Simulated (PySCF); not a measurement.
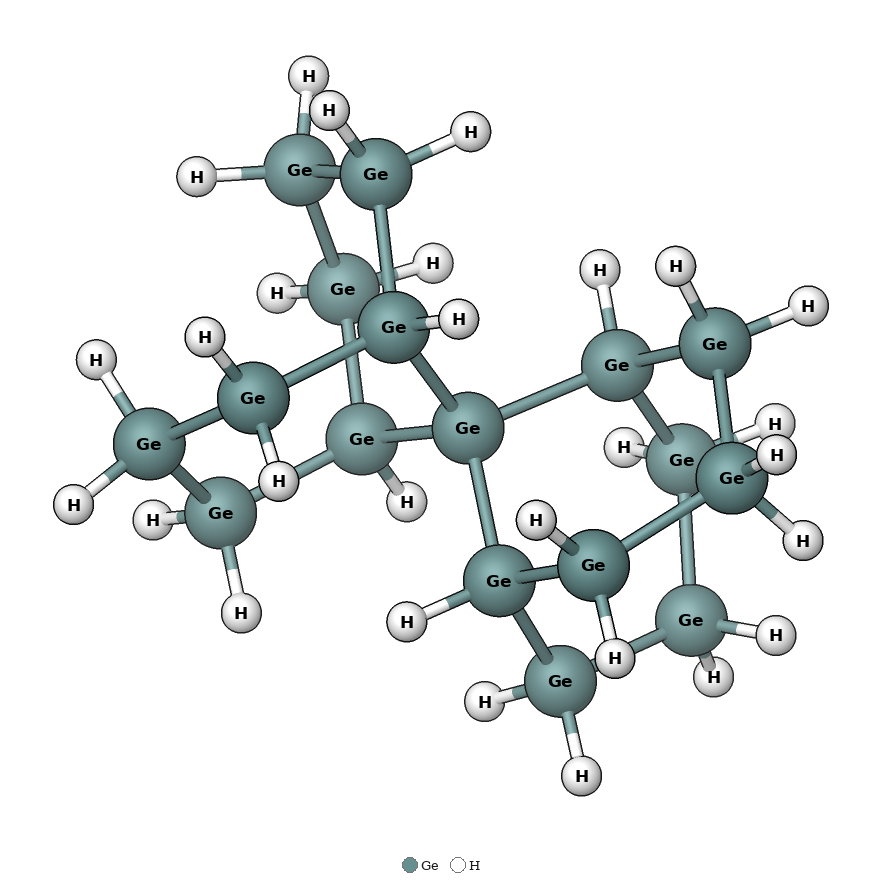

The geometry was computed by an optimisation with GFN2-xTB. No frequency run is at hand to confirm it as a minimum. Method: PBE/def2-SVP, gas phase (PySCF 2.14.0). Excitations: vertical, linear response.

**Give the HOMO energy (Kohn–Sham orbital) at this level.**

−6.21 eV.

**Give the mean static polarisability at this level.**

555.3 bohr³.

**Give the HOMO–LUMO gap at this level.**

4.38 eV.

**Estimate the lowest vertical singlet excitation.**

4.49 eV.

The geometry is semi-empirical. Around Ge such bond lengths and angles can be off by a tenth of an ångström or more and by several degrees, and values that hang on the shape move with them.

Time and hardware: the TDDFT PBE/def2-SVP run behind this (45 atoms in its input) needed 1.8 min on 2 threads of Intel Xeon Platinum 8488C, with a peak memory of 1.7 GiB. The host was shared, so the time is rough.
